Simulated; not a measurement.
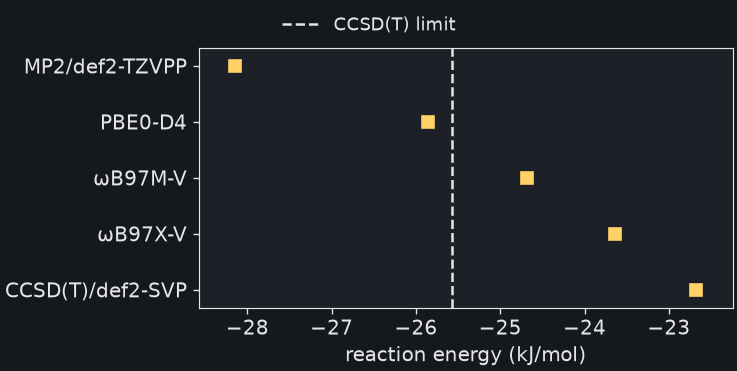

Electronic reaction energy of CH₈B₂N₂ (CBNBN) + C₂H₇N (CNC) → C₃H₁₀BN (CBN(C)C) + BN₂H₅ (NBN) (SMILES in brackets) at several levels (functionals in def2-TZVPP unless a basis is named), isolated molecules at PBE0-D4 triple-zeta geometries, minima by their frequencies, no zero-point or thermal terms. The line is frozen-core CCSD(T) at the basis limit (MP2 extrapolated from triple and quadruple zeta, plus CCSD(T) less MP2 in a smaller set). The distance of MP2/def2-TZVPP and CCSD(T)/def2-SVP to the limit includes basis error.

Q: What range do the values span, the line included?

A: From −28.1 kJ/mol (MP2/def2-TZVPP) to −22.7 kJ/mol (CCSD(T)/def2-SVP).

Q: Give the values.

A:
```
           level  kJ/mol  less CCSD(T) limit
  MP2/def2-TZVPP   −28.1                −2.6
         PBE0-D4   −25.9                −0.3
         ωB97M-V   −24.7                 0.9
         ωB97X-V   −23.6                 1.9
CCSD(T)/def2-SVP   −22.7                 2.9
   CCSD(T) limit   −25.6                 0.0
```

Known limits of this run: one conformer of each flexible molecule.
